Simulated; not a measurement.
**Molecular dynamics of GaNH₄O (part 1 of 3)**

- system: GaNH₄O
- method: RHF/def2-SVP

It belongs to a series of runs on one base structure; here: dynamics from the last frame of an earlier run. Figures and captions count atoms from 1; the log counts them from 0 in places.

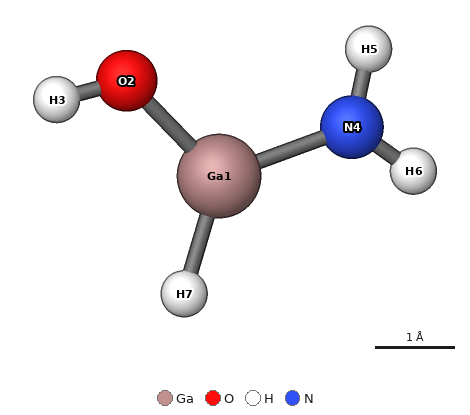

Fig. 1: The starting structure (ball-and-stick view, seen at a tilt; atoms are numbered from 1 in the order of the input). Sticks mark near contacts.

### Results in brief

- outcome: finished
- mean temperature over the second half: 1139 K
- trajectory: 250 steps, 125 fs
- ensemble: nvt_langevin
- temperature in the input: 1000.0 K
- time step: 0.5 fs
- potential energy (last step): −55907.0035 eV
- mean-field energy (last step): −55907.0035 eV
- largest force (length of the vector) (last step): 6.789 eV/Å
- hardware: 2 threads of Arm Neoverse V1, 24 GiB of memory available, shared host
- wall time: 3 min (CPU time 5.3 min)
- peak memory: 0.14 GiB

### Remarks

So short a trajectory is not equilibrated. The logged temperature at the start can lie below the typed one, since it is counted over all degrees of freedom.

### The input
```yaml
crystal:
  periodic: [false, false, false]
  atoms:
    - { symbol: Ga, position_ang: [-0.015506, 0.076098, -0.069811] }
    - { symbol: O, position_ang: [-0.015367, -0.439142, 1.612665] }
    - { symbol: H, position_ang: [-0.805929, -0.425955, 2.131929] }
    - { symbol: "N", position_ang: [1.602501, 0.006674, -0.944624] }
    - { symbol: H, position_ang: [2.475216, -0.172588, -0.458919] }
    - { symbol: H, position_ang: [1.76086, 0.228352, -1.902269] }
    - { symbol: H, position_ang: [-1.370719, 0.494929, -0.71014] }
basis:
  gaussian: { orbitals: def2-SVP }
hamiltonian:
  xc: hf
md:
  timestep: 0.5
  n_steps: 250
  ensemble: nvt_langevin
  temperature: 1000.0
  initial_velocities: maxwell_boltzmann
  seed: 970118
  friction: 0.05
```

Launch command:
```bash
dft run input.yaml --threads 2 --pin off --max-ram 3072MiB --backend cpu --events-out ev --progress --plain --runs-dir out
```

### Output
```
Engine: dft, aarch64-unknown-linux-gnu
Functional definition: HF
  exchange = exact_x
  correlation = 0
855 factors; integrals over basis functions are off by at most 4.2e-4 eV
mean field evaluation 1: about -55903.5444 eV, gradient 4.6e1 eV
mean field evaluation 2: about -55903.5846 eV, gradient 4.6e1 eV
mean field evaluation 4: about -55907.9541 eV, gradient 2.7e0 eV
mean field evaluation 8: about -55907.9854 eV, gradient 1.4e-4 eV
mean field -55907.98535812 eV, -2054.5805661174 hartree, gradient 1.2e-5 eV, S^2 0.000000; 0 other end points of the search recorded, 0 dependent functions left out
the calculation of the forces begins
reference -55907.98535812 eV, -2054.5805661174 hartree; 25, 25 occupied and 55, 55 virtual orbitals, 855 factors
md step     0: t =     0.00 fs  T =   857.1 K  F+E_penalty+E_count = -55907.98535812 eV  E_kin = 0.775560 eV  (33 SCF iters)
these checks for a lower state are left out or cut short: starts, cluster_reference, orbital_swaps, neighbouring_geometries, increment
855 factors; integrals over basis functions are off by at most 4.0e-4 eV
mean field evaluation 16: about -55907.9793 eV, gradient 1.4e-3 eV
mean field -55907.97929929 eV, -2054.5803434595 hartree, gradient 1.3e-5 eV, S^2 0.000000; 0 other end points of the search recorded, 0 dependent functions left out
the calculation of the forces begins
reference -55907.97929929 eV, -2054.5803434595 hartree; 25, 25 occupied and 55, 55 virtual orbitals, 855 factors
md step     1: t =     0.50 fs  T =   920.7 K  F+E_penalty+E_count = -55907.97929929 eV  E_kin = 0.833063 eV  (34 SCF iters)
[... from here on the SCF iterations and repeated set-up lines of each step are left out, up to the last step ...]
md step     2: t =     1.00 fs  T =   986.4 K  F+E_penalty+E_count = -55907.95862713 eV  E_kin = 0.892560 eV  (33 SCF iters)
md step     3: t =     1.50 fs  T =   910.3 K  F+E_penalty+E_count = -55907.91780470 eV  E_kin = 0.823695 eV  (34 SCF iters)
md step     4: t =     2.00 fs  T =   759.6 K  F+E_penalty+E_count = -55907.86958891 eV  E_kin = 0.687343 eV  (34 SCF iters)
md step     5: t =     2.50 fs  T =   629.8 K  F+E_penalty+E_count = -55907.84308377 eV  E_kin = 0.569881 eV  (34 SCF iters)
md step     6: t =     3.00 fs  T =   734.9 K  F+E_penalty+E_count = -55907.83810675 eV  E_kin = 0.664943 eV  (34 SCF iters)
md step     7: t =     3.50 fs  T =   860.2 K  F+E_penalty+E_count = -55907.84518809 eV  E_kin = 0.778322 eV  (34 SCF iters)
md step     8: t =     4.00 fs  T =   711.7 K  F+E_penalty+E_count = -55907.84575175 eV  E_kin = 0.643953 eV  (34 SCF iters)
md step     9: t =     4.50 fs  T =   603.0 K  F+E_penalty+E_count = -55907.83698048 eV  E_kin = 0.545568 eV  (34 SCF iters)
md step    10: t =     5.00 fs  T =   681.3 K  F+E_penalty+E_count = -55907.81625122 eV  E_kin = 0.616437 eV  (34 SCF iters)
md step    11: t =     5.50 fs  T =   586.6 K  F+E_penalty+E_count = -55907.78287549 eV  E_kin = 0.530757 eV  (34 SCF iters)
md step    12: t =     6.00 fs  T =   591.7 K  F+E_penalty+E_count = -55907.74810822 eV  E_kin = 0.535352 eV  (34 SCF iters)
md step    13: t =     6.50 fs  T =   629.8 K  F+E_penalty+E_count = -55907.72148556 eV  E_kin = 0.569884 eV  (34 SCF iters)
md step    14: t =     7.00 fs  T =   705.6 K  F+E_penalty+E_count = -55907.69904460 eV  E_kin = 0.638450 eV  (34 SCF iters)
md step    15: t =     7.50 fs  T =   571.7 K  F+E_penalty+E_count = -55907.67354219 eV  E_kin = 0.517325 eV  (33 SCF iters)
md step    16: t =     8.00 fs  T =   680.0 K  F+E_penalty+E_count = -55907.64387141 eV  E_kin = 0.615304 eV  (28 SCF iters)
md step    17: t =     8.50 fs  T =   635.8 K  F+E_penalty+E_count = -55907.61216299 eV  E_kin = 0.575269 eV  (35 SCF iters)
md step    18: t =     9.00 fs  T =   558.3 K  F+E_penalty+E_count = -55907.58018327 eV  E_kin = 0.505127 eV  (33 SCF iters)
md step    19: t =     9.50 fs  T =   535.8 K  F+E_penalty+E_count = -55907.54713246 eV  E_kin = 0.484837 eV  (35 SCF iters)
md step    20: t =    10.00 fs  T =   417.0 K  F+E_penalty+E_count = -55907.52315213 eV  E_kin = 0.377277 eV  (28 SCF iters)
md step    21: t =    10.50 fs  T =   362.9 K  F+E_penalty+E_count = -55907.50182010 eV  E_kin = 0.328331 eV  (28 SCF iters)
md step    22: t =    11.00 fs  T =   356.3 K  F+E_penalty+E_count = -55907.47446552 eV  E_kin = 0.322411 eV  (35 SCF iters)
md step    23: t =    11.50 fs  T =   379.3 K  F+E_penalty+E_count = -55907.44033006 eV  E_kin = 0.343202 eV  (35 SCF iters)
md step    24: t =    12.00 fs  T =   397.0 K  F+E_penalty+E_count = -55907.39777394 eV  E_kin = 0.359238 eV  (35 SCF iters)
md step    25: t =    12.50 fs  T =   309.8 K  F+E_penalty+E_count = -55907.36411730 eV  E_kin = 0.280314 eV  (28 SCF iters)
md step    26: t =    13.00 fs  T =   262.4 K  F+E_penalty+E_count = -55907.34331491 eV  E_kin = 0.237402 eV  (28 SCF iters)
md step    27: t =    13.50 fs  T =   335.1 K  F+E_penalty+E_count = -55907.32478917 eV  E_kin = 0.303214 eV  (35 SCF iters)
md step    28: t =    14.00 fs  T =   296.5 K  F+E_penalty+E_count = -55907.30644867 eV  E_kin = 0.268282 eV  (34 SCF iters)
md step    29: t =    14.50 fs  T =   319.5 K  F+E_penalty+E_count = -55907.28683514 eV  E_kin = 0.289065 eV  (34 SCF iters)
md step    30: t =    15.00 fs  T =   347.7 K  F+E_penalty+E_count = -55907.27009448 eV  E_kin = 0.314610 eV  (34 SCF iters)
md step    31: t =    15.50 fs  T =   320.8 K  F+E_penalty+E_count = -55907.25719869 eV  E_kin = 0.290284 eV  (34 SCF iters)
md step    32: t =    16.00 fs  T =   470.3 K  F+E_penalty+E_count = -55907.25012715 eV  E_kin = 0.425567 eV  (34 SCF iters)
md step    33: t =    16.50 fs  T =   572.8 K  F+E_penalty+E_count = -55907.25786006 eV  E_kin = 0.518238 eV  (34 SCF iters)
md step    34: t =    17.00 fs  T =   627.8 K  F+E_penalty+E_count = -55907.26076590 eV  E_kin = 0.568044 eV  (34 SCF iters)
md step    35: t =    17.50 fs  T =   613.2 K  F+E_penalty+E_count = -55907.24544492 eV  E_kin = 0.554880 eV  (35 SCF iters)
md step    36: t =    18.00 fs  T =   580.0 K  F+E_penalty+E_count = -55907.23017498 eV  E_kin = 0.524796 eV  (28 SCF iters)
md step    37: t =    18.50 fs  T =   547.1 K  F+E_penalty+E_count = -55907.24135724 eV  E_kin = 0.495017 eV  (28 SCF iters)
md step    38: t =    19.00 fs  T =   609.4 K  F+E_penalty+E_count = -55907.30683842 eV  E_kin = 0.551395 eV  (28 SCF iters)
md step    39: t =    19.50 fs  T =   720.7 K  F+E_penalty+E_count = -55907.40464267 eV  E_kin = 0.652113 eV  (34 SCF iters)
md step    40: t =    20.00 fs  T =   753.6 K  F+E_penalty+E_count = -55907.48230637 eV  E_kin = 0.681888 eV  (34 SCF iters)
md step    41: t =    20.50 fs  T =   858.6 K  F+E_penalty+E_count = -55907.52982859 eV  E_kin = 0.776843 eV  (35 SCF iters)
md step    42: t =    21.00 fs  T =   935.6 K  F+E_penalty+E_count = -55907.56037099 eV  E_kin = 0.846555 eV  (34 SCF iters)
md step    43: t =    21.50 fs  T =  1134.7 K  F+E_penalty+E_count = -55907.57199340 eV  E_kin = 1.026663 eV  (34 SCF iters)
md step    44: t =    22.00 fs  T =  1138.5 K  F+E_penalty+E_count = -55907.57482258 eV  E_kin = 1.030112 eV  (34 SCF iters)
md step    45: t =    22.50 fs  T =   995.9 K  F+E_penalty+E_count = -55907.57731639 eV  E_kin = 0.901071 eV  (34 SCF iters)
md step    46: t =    23.00 fs  T =   987.7 K  F+E_penalty+E_count = -55907.57908871 eV  E_kin = 0.893651 eV  (34 SCF iters)
md step    47: t =    23.50 fs  T =  1151.7 K  F+E_penalty+E_count = -55907.60156577 eV  E_kin = 1.042051 eV  (34 SCF iters)
md step    48: t =    24.00 fs  T =  1190.9 K  F+E_penalty+E_count = -55907.65619577 eV  E_kin = 1.077584 eV  (34 SCF iters)
md step    49: t =    24.50 fs  T =  1334.8 K  F+E_penalty+E_count = -55907.72621591 eV  E_kin = 1.207780 eV  (34 SCF iters)
md step    50: t =    25.00 fs  T =  1399.4 K  F+E_penalty+E_count = -55907.74646186 eV  E_kin = 1.266219 eV  (33 SCF iters)
md step    51: t =    25.50 fs  T =  1426.7 K  F+E_penalty+E_count = -55907.72183178 eV  E_kin = 1.290880 eV  (33 SCF iters)
md step    52: t =    26.00 fs  T =  1511.5 K  F+E_penalty+E_count = -55907.69709951 eV  E_kin = 1.367672 eV  (32 SCF iters)
md step    53: t =    26.50 fs  T =  1362.9 K  F+E_penalty+E_count = -55907.68586622 eV  E_kin = 1.233178 eV  (33 SCF iters)
md step    54: t =    27.00 fs  T =  1464.0 K  F+E_penalty+E_count = -55907.68430463 eV  E_kin = 1.324675 eV  (33 SCF iters)
md step    55: t =    27.50 fs  T =  1304.6 K  F+E_penalty+E_count = -55907.66138303 eV  E_kin = 1.180421 eV  (33 SCF iters)
md step    56: t =    28.00 fs  T =  1313.0 K  F+E_penalty+E_count = -55907.62557682 eV  E_kin = 1.188064 eV  (34 SCF iters)
md step    57: t =    28.50 fs  T =  1276.3 K  F+E_penalty+E_count = -55907.60551471 eV  E_kin = 1.154795 eV  (34 SCF iters)
md step    58: t =    29.00 fs  T =  1513.2 K  F+E_penalty+E_count = -55907.60953595 eV  E_kin = 1.369214 eV  (33 SCF iters)
md step    59: t =    29.50 fs  T =  1596.5 K  F+E_penalty+E_count = -55907.62402336 eV  E_kin = 1.444532 eV  (34 SCF iters)
md step    60: t =    30.00 fs  T =  1597.5 K  F+E_penalty+E_count = -55907.61596325 eV  E_kin = 1.445442 eV  (33 SCF iters)
md step    61: t =    30.50 fs  T =  1610.3 K  F+E_penalty+E_count = -55907.58008874 eV  E_kin = 1.457044 eV  (34 SCF iters)
md step    62: t =    31.00 fs  T =  1531.8 K  F+E_penalty+E_count = -55907.51761269 eV  E_kin = 1.386030 eV  (33 SCF iters)
md step    63: t =    31.50 fs  T =  1262.4 K  F+E_penalty+E_count = -55907.42915213 eV  E_kin = 1.142221 eV  (33 SCF iters)
md step    64: t =    32.00 fs  T =  1173.4 K  F+E_penalty+E_count = -55907.34281623 eV  E_kin = 1.061721 eV  (33 SCF iters)
md step    65: t =    32.50 fs  T =   932.7 K  F+E_penalty+E_count = -55907.27299827 eV  E_kin = 0.843966 eV  (32 SCF iters)
md step    66: t =    33.00 fs  T =   861.4 K  F+E_penalty+E_count = -55907.21229540 eV  E_kin = 0.779419 eV  (32 SCF iters)
md step    67: t =    33.50 fs  T =   698.6 K  F+E_penalty+E_count = -55907.14239346 eV  E_kin = 0.632127 eV  (32 SCF iters)
md step    68: t =    34.00 fs  T =   672.6 K  F+E_penalty+E_count = -55907.07703077 eV  E_kin = 0.608600 eV  (32 SCF iters)
md step    69: t =    34.50 fs  T =   522.3 K  F+E_penalty+E_count = -55907.02273884 eV  E_kin = 0.472557 eV  (32 SCF iters)
md step    70: t =    35.00 fs  T =   551.8 K  F+E_penalty+E_count = -55906.96833387 eV  E_kin = 0.499295 eV  (31 SCF iters)
md step    71: t =    35.50 fs  T =   450.1 K  F+E_penalty+E_count = -55906.91680574 eV  E_kin = 0.407290 eV  (32 SCF iters)
md step    72: t =    36.00 fs  T =   332.7 K  F+E_penalty+E_count = -55906.87825922 eV  E_kin = 0.301026 eV  (33 SCF iters)
md step    73: t =    36.50 fs  T =   252.1 K  F+E_penalty+E_count = -55906.85995917 eV  E_kin = 0.228100 eV  (33 SCF iters)
md step    74: t =    37.00 fs  T =   273.1 K  F+E_penalty+E_count = -55906.86376593 eV  E_kin = 0.247091 eV  (33 SCF iters)
md step    75: t =    37.50 fs  T =   256.9 K  F+E_penalty+E_count = -55906.88220546 eV  E_kin = 0.232438 eV  (32 SCF iters)
md step    76: t =    38.00 fs  T =   311.5 K  F+E_penalty+E_count = -55906.90566966 eV  E_kin = 0.281873 eV  (32 SCF iters)
md step    77: t =    38.50 fs  T =   431.3 K  F+E_penalty+E_count = -55906.94695776 eV  E_kin = 0.390271 eV  (32 SCF iters)
md step    78: t =    39.00 fs  T =   499.0 K  F+E_penalty+E_count = -55907.00823820 eV  E_kin = 0.451485 eV  (32 SCF iters)
md step    79: t =    39.50 fs  T =   688.1 K  F+E_penalty+E_count = -55907.08618457 eV  E_kin = 0.622580 eV  (32 SCF iters)
md step    80: t =    40.00 fs  T =   789.6 K  F+E_penalty+E_count = -55907.17760804 eV  E_kin = 0.714419 eV  (32 SCF iters)
md step    81: t =    40.50 fs  T =   940.0 K  F+E_penalty+E_count = -55907.26743596 eV  E_kin = 0.850513 eV  (33 SCF iters)
md step    82: t =    41.00 fs  T =  1208.0 K  F+E_penalty+E_count = -55907.35614833 eV  E_kin = 1.093021 eV  (32 SCF iters)
md step    83: t =    41.50 fs  T =  1352.9 K  F+E_penalty+E_count = -55907.44246192 eV  E_kin = 1.224149 eV  (33 SCF iters)
md step    84: t =    42.00 fs  T =  1189.7 K  F+E_penalty+E_count = -55907.50515330 eV  E_kin = 1.076498 eV  (32 SCF iters)
md step    85: t =    42.50 fs  T =  1186.5 K  F+E_penalty+E_count = -55907.53860713 eV  E_kin = 1.073577 eV  (32 SCF iters)
md step    86: t =    43.00 fs  T =  1096.2 K  F+E_penalty+E_count = -55907.53683655 eV  E_kin = 0.991901 eV  (33 SCF iters)
md step    87: t =    43.50 fs  T =  1061.8 K  F+E_penalty+E_count = -55907.51021972 eV  E_kin = 0.960733 eV  (33 SCF iters)
md step    88: t =    44.00 fs  T =   970.5 K  F+E_penalty+E_count = -55907.47778584 eV  E_kin = 0.878160 eV  (33 SCF iters)
md step    89: t =    44.50 fs  T =   815.9 K  F+E_penalty+E_count = -55907.46000214 eV  E_kin = 0.738220 eV  (33 SCF iters)
md step    90: t =    45.00 fs  T =   899.5 K  F+E_penalty+E_count = -55907.46945276 eV  E_kin = 0.813928 eV  (34 SCF iters)
md step    91: t =    45.50 fs  T =   976.3 K  F+E_penalty+E_count = -55907.51177833 eV  E_kin = 0.883366 eV  (34 SCF iters)
md step    92: t =    46.00 fs  T =  1062.1 K  F+E_penalty+E_count = -55907.57910982 eV  E_kin = 0.961034 eV  (33 SCF iters)
md step    93: t =    46.50 fs  T =  1318.2 K  F+E_penalty+E_count = -55907.65477463 eV  E_kin = 1.192773 eV  (33 SCF iters)
md step    94: t =    47.00 fs  T =  1580.1 K  F+E_penalty+E_count = -55907.71105250 eV  E_kin = 1.429696 eV  (33 SCF iters)
md step    95: t =    47.50 fs  T =  1469.4 K  F+E_penalty+E_count = -55907.71704348 eV  E_kin = 1.329575 eV  (34 SCF iters)
md step    96: t =    48.00 fs  T =  1471.9 K  F+E_penalty+E_count = -55907.68587198 eV  E_kin = 1.331839 eV  (33 SCF iters)
md step    97: t =    48.50 fs  T =  1321.1 K  F+E_penalty+E_count = -55907.64643258 eV  E_kin = 1.195401 eV  (34 SCF iters)
md step    98: t =    49.00 fs  T =  1264.4 K  F+E_penalty+E_count = -55907.61491445 eV  E_kin = 1.144054 eV  (34 SCF iters)
md step    99: t =    49.50 fs  T =  1455.9 K  F+E_penalty+E_count = -55907.59435408 eV  E_kin = 1.317318 eV  (34 SCF iters)
md step   100: t =    50.00 fs  T =  1433.7 K  F+E_penalty+E_count = -55907.57635724 eV  E_kin = 1.297281 eV  (34 SCF iters)
md step   101: t =    50.50 fs  T =  1253.5 K  F+E_penalty+E_count = -55907.55259244 eV  E_kin = 1.134228 eV  (34 SCF iters)
md step   102: t =    51.00 fs  T =  1249.2 K  F+E_penalty+E_count = -55907.50725668 eV  E_kin = 1.130312 eV  (34 SCF iters)
md step   103: t =    51.50 fs  T =  1147.0 K  F+E_penalty+E_count = -55907.44252652 eV  E_kin = 1.037820 eV  (34 SCF iters)
md step   104: t =    52.00 fs  T =  1161.9 K  F+E_penalty+E_count = -55907.37030196 eV  E_kin = 1.051335 eV  (34 SCF iters)
md step   105: t =    52.50 fs  T =   991.0 K  F+E_penalty+E_count = -55907.30491681 eV  E_kin = 0.896713 eV  (34 SCF iters)
md step   106: t =    53.00 fs  T =   878.9 K  F+E_penalty+E_count = -55907.26195126 eV  E_kin = 0.795240 eV  (34 SCF iters)
md step   107: t =    53.50 fs  T =   916.0 K  F+E_penalty+E_count = -55907.23853693 eV  E_kin = 0.828783 eV  (34 SCF iters)
md step   108: t =    54.00 fs  T =   880.7 K  F+E_penalty+E_count = -55907.22340850 eV  E_kin = 0.796888 eV  (34 SCF iters)
md step   109: t =    54.50 fs  T =   838.1 K  F+E_penalty+E_count = -55907.19905111 eV  E_kin = 0.758332 eV  (34 SCF iters)
md step   110: t =    55.00 fs  T =   646.3 K  F+E_penalty+E_count = -55907.18136966 eV  E_kin = 0.584744 eV  (34 SCF iters)
md step   111: t =    55.50 fs  T =   663.7 K  F+E_penalty+E_count = -55907.21708317 eV  E_kin = 0.600565 eV  (34 SCF iters)
md step   112: t =    56.00 fs  T =   794.7 K  F+E_penalty+E_count = -55907.28292943 eV  E_kin = 0.719071 eV  (34 SCF iters)
md step   113: t =    56.50 fs  T =   835.7 K  F+E_penalty+E_count = -55907.31436228 eV  E_kin = 0.756115 eV  (34 SCF iters)
md step   114: t =    57.00 fs  T =   641.2 K  F+E_penalty+E_count = -55907.28500040 eV  E_kin = 0.580183 eV  (34 SCF iters)
md step   115: t =    57.50 fs  T =   429.9 K  F+E_penalty+E_count = -55907.21874742 eV  E_kin = 0.389019 eV  (34 SCF iters)
md step   116: t =    58.00 fs  T =   462.9 K  F+E_penalty+E_count = -55907.17151216 eV  E_kin = 0.418879 eV  (35 SCF iters)
md step   117: t =    58.50 fs  T =   554.7 K  F+E_penalty+E_count = -55907.19684008 eV  E_kin = 0.501880 eV  (35 SCF iters)
md step   118: t =    59.00 fs  T =   630.2 K  F+E_penalty+E_count = -55907.26032856 eV  E_kin = 0.570203 eV  (34 SCF iters)
md step   119: t =    59.50 fs  T =   725.3 K  F+E_penalty+E_count = -55907.32030551 eV  E_kin = 0.656236 eV  (34 SCF iters)
md step   120: t =    60.00 fs  T =   767.2 K  F+E_penalty+E_count = -55907.35595410 eV  E_kin = 0.694208 eV  (34 SCF iters)
md step   121: t =    60.50 fs  T =   690.9 K  F+E_penalty+E_count = -55907.35214574 eV  E_kin = 0.625169 eV  (35 SCF iters)
md step   122: t =    61.00 fs  T =   684.2 K  F+E_penalty+E_count = -55907.33208907 eV  E_kin = 0.619091 eV  (34 SCF iters)
md step   123: t =    61.50 fs  T =   804.3 K  F+E_penalty+E_count = -55907.30814587 eV  E_kin = 0.727753 eV  (35 SCF iters)
md step   124: t =    62.00 fs  T =   889.7 K  F+E_penalty+E_count = -55907.29863993 eV  E_kin = 0.804984 eV  (34 SCF iters)
md step   125: t =    62.50 fs  T =  1023.2 K  F+E_penalty+E_count = -55907.32559606 eV  E_kin = 0.925822 eV  (35 SCF iters)
md step   126: t =    63.00 fs  T =  1158.9 K  F+E_penalty+E_count = -55907.37522003 eV  E_kin = 1.048561 eV  (34 SCF iters)
md step   127: t =    63.50 fs  T =  1238.0 K  F+E_penalty+E_count = -55907.42280811 eV  E_kin = 1.120201 eV  (34 SCF iters)
md step   128: t =    64.00 fs  T =  1425.8 K  F+E_penalty+E_count = -55907.46756887 eV  E_kin = 1.290126 eV  (34 SCF iters)
```
